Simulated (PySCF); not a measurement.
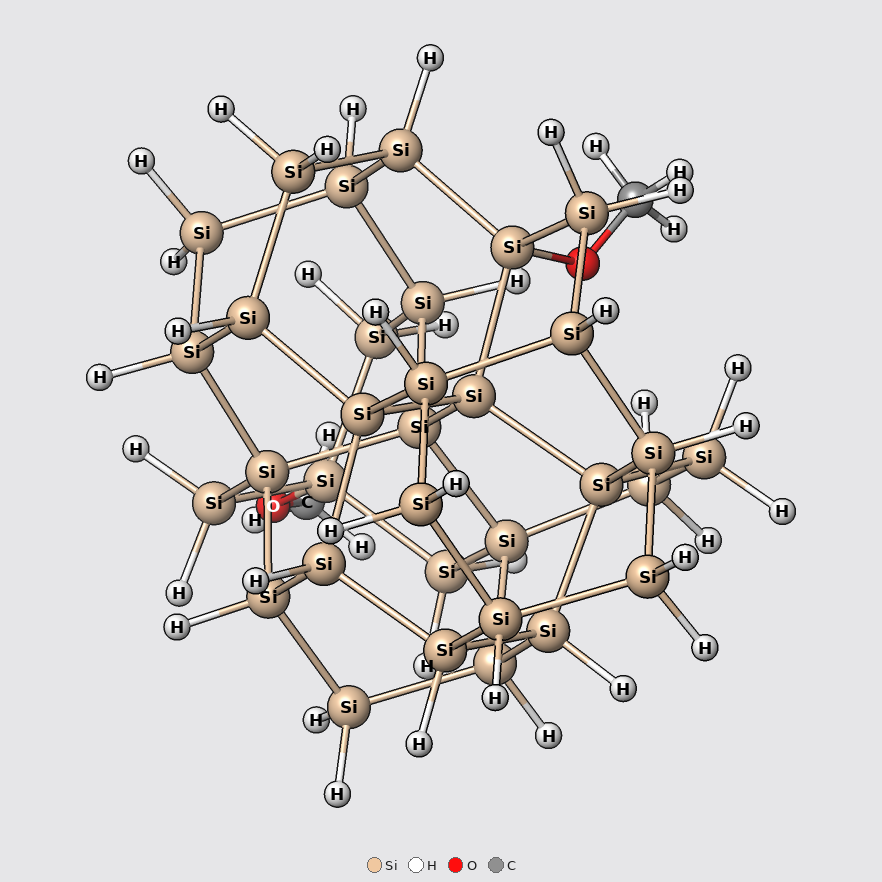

The computed structure is the end point of a GFN2-xTB optimisation. No frequency run is at hand to confirm it as a minimum. Method: PBE0/6-31G*, gas phase (PySCF 2.14.0). Excitations: vertical, Tamm–Dancoff approximation.

What does the calculation give?

The species is C2H42O2Si33.
- dipole moment: 2.32 D
- HOMO energy (Kohn–Sham orbital): −6.48 eV
- LUMO energy (Kohn–Sham orbital): −1.79 eV
- HOMO–LUMO gap: 4.70 eV
- mean static polarisability: 915.1 bohr³
- lowest vertical singlet excitation: 3.83 eV
- its oscillator strength: 0.005

The geometry is semi-empirical. Around Si such bond lengths and angles can be off by a tenth of an ångström or more and by several degrees, and values that hang on the shape move with them.

Run time: the PySCF run behind this (79 atoms in its input) took 2.9 min on 8 threads of Intel Xeon 6975P-C, with a peak memory of 5.5 GiB. The host was shared with other jobs, which can slow a run.
